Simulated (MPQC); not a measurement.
# N2 (nitrogen), run twice

Wanted: the energy of N2 (nitrogen), MP2/6-311G(2df,2pd).

Program for the calculation: MPQC 2.3.1.

6 further runs of the same task are left out: 1 that didn't finish, 5 set aside as unsound or not needed.

**1. The molecule**

N2 has 2 atoms, charge 0, and is taken as a singlet. As SMILES, `N#N`. The shape is that of a PBE0-D4/def2-TZVP optimisation.

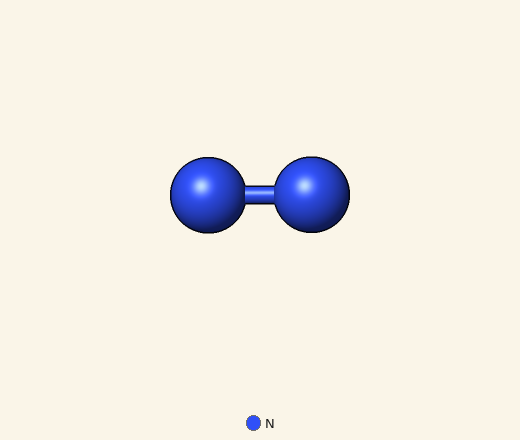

Viewed from a chosen angle; nitrogen blue.

**2. The input as first written**

The input, mol.in:

```
% N2
molecule<Molecule>: (
  symmetry = auto
  unit = angstrom
  { atoms geometry } = {
    N  [ 0.465500    -0.150300     0.239800 ]
    N  [ -0.465500     0.150300    -0.239800 ]
  }
)
basis<GaussianBasisSet>: (
  name = "6-311G(2df,2pd)"
  molecule = $:molecule
)
mpqc: (
  checkpoint = no
  savestate = no
  restart = no
  do_energy = yes
  do_gradient = no
  optimize = no
  mole<MBPT2>: (
    molecule = $:molecule
    basis = $:basis
    memory = 1000000000
    method = mp
    nfzc = 2
    reference<CLHF>: (
      molecule = $:molecule
      basis = $:basis
      total_charge = 0
      memory = 1000000000
      print_evals = yes
      maxiter = 55
      level_shift = 50.0
      guess_wavefunction<CLHF>: (
        molecule = $:molecule
        total_charge = 0
        memory = 1000000000
        value_accuracy = 1e-3
        basis<GaussianBasisSet>: (
          name = "STO-3G"
          molecule = $:molecule
        )
      )
    )
  )
)
```

Started as:

```console
$ mpqc mol.in > mol.out
```

Log:

```text
MPQC: Massively Parallel Quantum Chemistry
                                   Version 2.3.1

  Using IntegralV3 by default for molecular integrals evaluation

  Molecule: setting point group to d2h

      CLSCF::init: total charge = 0

      Starting from core Hamiltonian guess

      Using symmetric orthogonalization.
      n(basis):             3     1     1     0     0     1     1     3
      Maximum orthogonalization residual = 1.91765
      Minimum orthogonalization residual = 0.157535
      docc = [ 3 0 0 0 0 1 1 2 ]
      nbasis = 10

  CLSCF::init: total charge = 0

  Projecting guess wavefunction into the present basis set

      SCF::compute: energy accuracy = 1.0000000e-03

      nuclear repulsion energy =   23.7983434932

[... 5 lines left out ...]
      iter     3 energy = -107.4933687693 delta = 5.35679e-02
[... 44 lines left out ...]
  nuclear repulsion energy =   23.7983434932
[... 7 lines left out ...]
  iter     4 energy = -108.7357460460 delta = 1.90217e-03
[... 3 lines left out ...]
  iter     8 energy = -108.8231192733 delta = 1.08400e-03
[... 4 lines left out ...]
  iter    47 energy = -108.9707454998 delta = 3.42537e-04
[... 3 lines left out ...]
  iter    51 energy = -108.9728230847 delta = 3.05237e-04
[... 3 lines left out ...]
  iter    55 energy = -108.9744075027 delta = 2.72114e-04
[... 26 lines left out ...]
  B3g
        1    1.02640    0.00000
        2    3.58996    0.00000
        3    5.06939    0.00000

  Au
        1    1.48896    0.00000
        2    4.95962    0.00000
        3    5.22550    0.00000

  B1u
        1   -0.61008    2.00000
        2    0.69248    0.00000
        3    1.34148    0.00000
        4    3.62001    0.00000
        5    3.91619    0.00000
        6    4.05105    0.00000
        7    5.53940    0.00000

  B2u
        1   -0.61008    2.00000
        2    0.69248    0.00000
        3    1.34148    0.00000
        4    3.62001    0.00000
        5    3.91619    0.00000
        6    4.05105    0.00000
        7    5.53940    0.00000

  B3u
        1  -15.66202    2.00000
        2   -0.77142    2.00000
        3    0.50723    0.00000
[... 9 lines of this table left out ...]
       13   38.14315    0.00000

  HOMO is     1 B1u =  -0.610076
  LUMO is     1 B2g =   0.175348

  total scf energy = -108.9744075027
ERROR: SC EXCEPTION RAISED:
terminate called after throwing an instance of 'sc::ToleranceExceeded'
```

Wall time 2 s (1 thread of Arm Neoverse N1, shared host).

**3. Diagnosis**

No converged result was reached.

The cause is that the convergence aids are set badly. To mend it: level shift default in place of 50.

**4. Second attempt**

The input, input.in:

```
% emacs should use -*- KeyVal -*- mode
molecule<Molecule>: (
  symmetry = auto
  unit = angstrom
  { atoms geometry } = {
    N  [ 0.465500    -0.150300     0.239800 ]
    N  [ -0.465500     0.150300    -0.239800 ]
  }
)
basis<GaussianBasisSet>: (
  name = "6-311G(2df,2pd)"
  molecule = $:molecule
)
mpqc: (
  checkpoint = no
  savestate = no
  restart = no
  do_energy = yes
  do_gradient = no
  optimize = no
  mole<MBPT2>: (
    molecule = $:molecule
    basis = $:basis
    memory = 1000000000
    method = mp
    nfzc = 2
    reference<CLHF>: (
      molecule = $:molecule
      basis = $:basis
      total_charge = 0
      memory = 1000000000
      print_evals = yes
      maxiter = 100
      guess_wavefunction<CLHF>: (
        molecule = $:molecule
        total_charge = 0
        memory = 1000000000
        value_accuracy = 1e-3
        basis<GaussianBasisSet>: (
          name = "STO-3G"
          molecule = $:molecule
        )
      )
    )
  )
)
```

Started as:

```console
$ mpqc -o input.out input.in
```

Log:

```text
MPQC: Massively Parallel Quantum Chemistry
[...]
      CLSCF::init: total charge = 0
[...]
      nbasis = 10
[...]
      iter     1 energy = -107.3542923237 delta = 6.38864e-01
[...]
  LUMO is     1 B1g =   0.172573
  total scf energy = -108.9800172151
[...]
  MP2 correlation energy [au]:         -0.366881632678
  MP2 energy [au]:                   -109.346898847749
Value of the MolecularEnergy: -109.3468988477
[...]
        symmetry = d2h
[...]
```

Wall time 0.74 s (1 thread of Arm Neoverse N1, shared host).

**5. Summary of results**

Level: MP2/6-311G(2df,2pd).

| quantity | value |
| --- | --- |
| total energy | -109.34690 Eh |
| HOMO energy (Hartree–Fock orbitals) | -16.72 eV |
| LUMO energy (Hartree–Fock orbitals) | 4.70 eV |
| HOMO–LUMO gap (Hartree–Fock orbitals) | 21.42 eV |
| correlation energy (2 core orbitals frozen) | -366.9 mEh |
